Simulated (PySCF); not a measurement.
Input

```
{"job": {"kind": "epr"}, "charge": 0, "multiplicity": 2}
Si    -0.308083    -1.110069    -0.112306
Si    -2.210120    -0.379065     1.073355
O      0.883916     0.023981     0.058833
Si     2.275882     0.690760    -0.578532
Cl    -0.835747    -1.206939    -2.134072
H     -2.649730     0.965716     0.588416
H     -3.298503    -1.377791     0.856399
H     -1.876859    -0.306744     2.527610
H      2.352721     2.108555    -0.130135
H      3.460163    -0.061399    -0.071382
H      2.239102     0.624581    -2.068039
```

Command:

```sh
OMP_NUM_THREADS=1 python cluster_run.py task.json out
```

Geometry: PBE0-D3(BJ)/def2-SVP.

Method: UKS B3LYP, IGLO-III on Cl O Si, pcH-1 on H, non-relativistic, mean-field spin-orbit, GIAO in PySCF 2.14.0, density-fitted response routines.

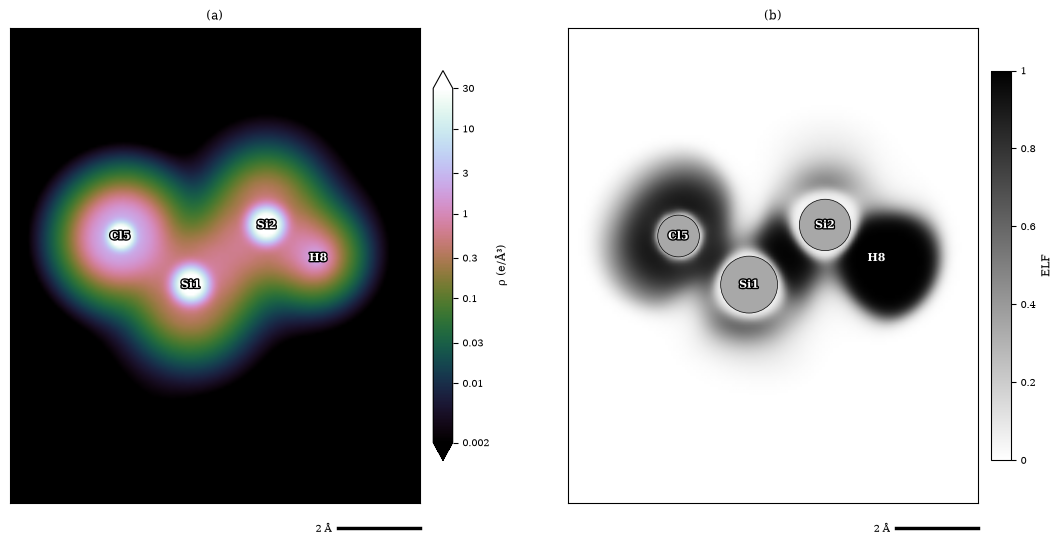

ClH₆OSi₃ (doublet). (a) total electron density; (b) ELF on the plane of atoms Si1, Si2 and H8. Grey discs cover the atomic cores in the ELF map.

Describe what can be read from this map.

The plane passes through Si, Cl and H nuclei. Si–Cl (2.09 Å): ρ at the midpoint is about 0.81 e/Å³; the ELF peaks at about 0.85 between the atoms (a polar covalent bond). Si–Si (2.36 Å): the density is about 0.6 e/Å³ at the midpoint; the ELF peaks at about 1 between the atoms (a shared electron pair). Si–H (1.49 Å): the density is about 0.79 e/Å³ at the midpoint; the ELF climbs to about 1 towards the hydrogen, as it does in any bond to H. The ELF also peaks beside Cl5, away from the bonds: non-bonding electrons, paired or unpaired.

The PySCF run behind this (11 atoms in its input) took 70 s (wall time) on one thread of Arm Neoverse V2, with a peak memory of 0.92 GiB. The host was shared, so the time is rough.
